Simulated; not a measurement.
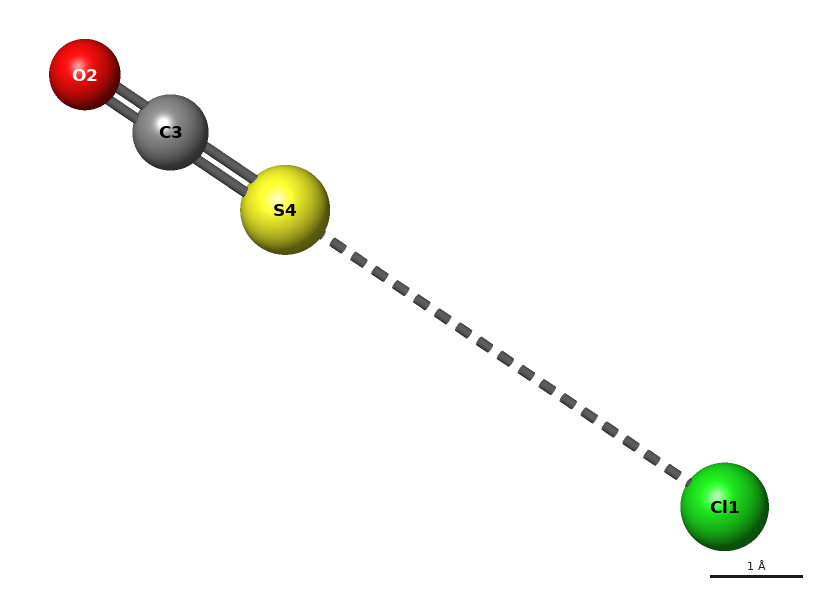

Two molecules or ions; the broken line marks their closest contact (measured against van der Waals radii). State: charge −1, singlet. Geometry: a pair of rigid molecules at a changed separation. Program: an electronic-structure code.

Q: Which two species are they?

A: Cl and COS (`O=C=S.[Cl-]`).

Q: How long is the contact?

A: Cl1···S4 is 5.99 Å.

Give the counterpoise-corrected interaction energy (kcal/mol, monomers kept as in the pair) with RHF-CCSD(T) (frozen core)/def2-TZVPPD; ωB97M-V/def2-TZVPPD.

| level | interaction energy (kcal/mol) |
| --- | --- |
| RHF-CCSD(T) (frozen core)/def2-TZVPPD | −1.9 |
| ωB97M-V/def2-TZVPPD | −2.0 |

Run times: 6 timed runs behind this needed 3.3 to 38 s of wall time each (median 7.5 s), on 2 threads of Arm Neoverse V2. The hosts were shared, and the program was a development build.
